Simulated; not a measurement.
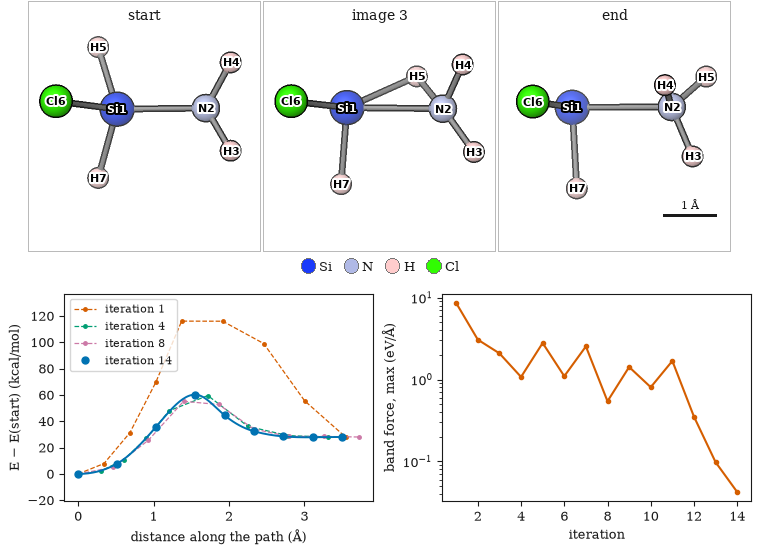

NEB run on SiNH₄Cl. Images are numbered from 0 (start) to 8 (end). The plot follows the band through its iterations. The picture is a ball-and-stick view, seen face on.

All numbers below come from an electronic-structure code, RKS LDA/6-31G*. Set-up: 7 movable images; climbing image; force threshold 0.05 eV/Å; iteration limit 60; starting path through a guess of the saddle point.

### Judge this run.

The result is final at these settings. The band converged in 14 iterations. The largest component of the band force went from 8.6 to 0.042 eV/Å. The climbing image converged on the top of the path. Its vibrational analysis gives one imaginary mode (1347i cm⁻¹), as a transition state must have. The first iteration put the highest image at 116.1 kcal/mol. Forward barrier 60.3 kcal/mol, backward barrier 32.2 kcal/mol, with image 3 at the top; the reaction energy is +28.1 kcal/mol.

Wall-clock times: LDA/6-31G* vibrational analysis, 31 s; LDA/6-31G* path search (7 atoms), 1.7 min. They ran on one thread of Arm Neoverse V1. Each time covers all that its run computed. The hosts were shared, and the program was a development build.
